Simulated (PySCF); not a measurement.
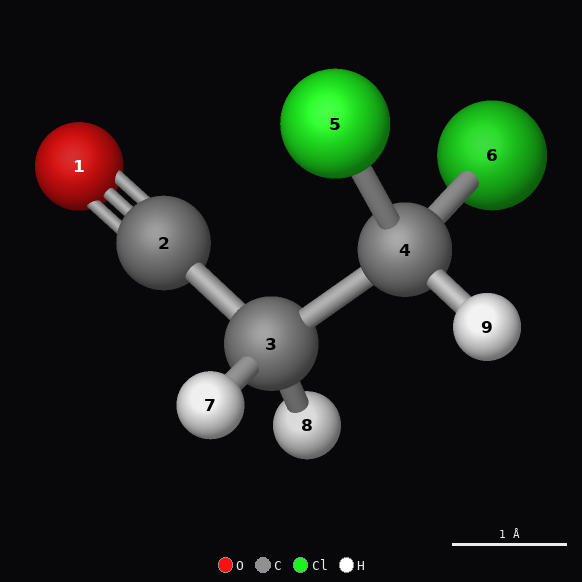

Orthographic view with a scale bar. The species has charge +1 and is a spin singlet. The geometry was computed by an optimisation with PBE0-D3(BJ)/def2-SVP. No frequency run is at hand to confirm it as a minimum.

Give an XYZ file in the frame of the picture: x to the right, y up, z towards the viewer, origin at the mean of the atomic positions.

```xyz
9
C3H3Cl2O
O   -2.00   0.92  -1.19
C   -1.25   0.25  -0.71
C   -0.30  -0.64  -0.09
C    0.88   0.19   0.45
Cl   0.26   1.30   1.67
Cl   1.65   1.02  -0.90
H   -0.84  -1.18   0.71
H    0.01  -1.36  -0.87
H    1.60  -0.49   0.92
```

Timing: the PBE0-D3(BJ)/def2-SVP geometry optimisation behind this (9 atoms in its input) took 22 s of wall time on one thread (processor not recorded).
